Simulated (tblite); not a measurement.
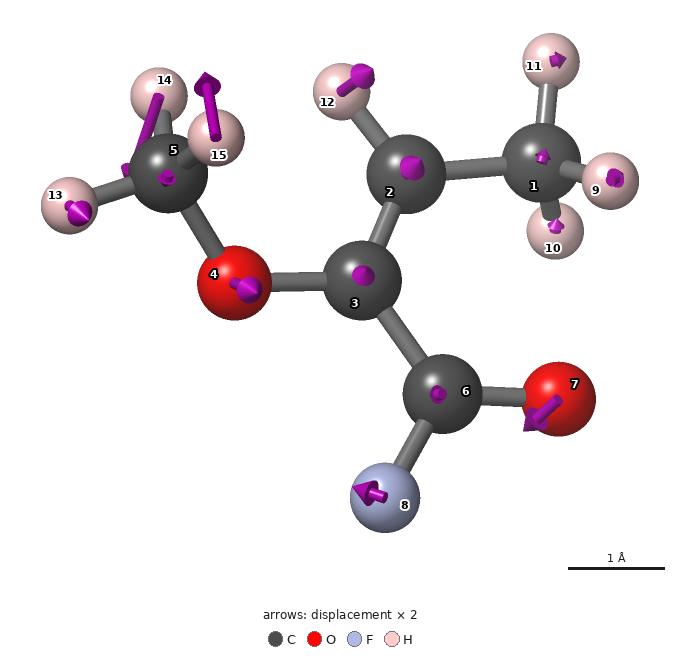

A relaxation of C₅H₇FO₂. The starting structure is drawn; purple arrows show the displacements, magnified 2 times. The two geometries are superimposed by the best rigid fit.

Style: ball-and-stick. Shown at a tilt.

These are results of GFN2-xTB geometry optimisation, gas phase in tblite, not measurements. 

**Which element moves most?**

Hydrogen: up to 0.60 Å, against 0.36 Å for oxygen.

**Describe the change and its energy.**

Over 62 geometry steps the energy falls by 0.625 eV. H14 moves most after the best rigid fit: 0.60 Å. Largest moves by element: H 0.60 Å, O 0.36 Å, F 0.21 Å, C 0.20 Å. Near-neighbour distances that change, for instance: C6–O7 1.253 → 1.187 Å, C1–H10 1.129 → 1.089 Å, C2–H12 1.104 → 1.080 Å, C5–H15 1.119 → 1.095 Å. Bond angles that change, for instance: C2–C3–O4 117.6° → 126.6°, O4–C3–C6 120.3° → 112.2°, C2–C1–H11 105.0° → 110.4°. Groups turn about C3–O4 by about 30°. The run took 0.55 s on 1 thread of Arm Neoverse N1, with other jobs on the host.
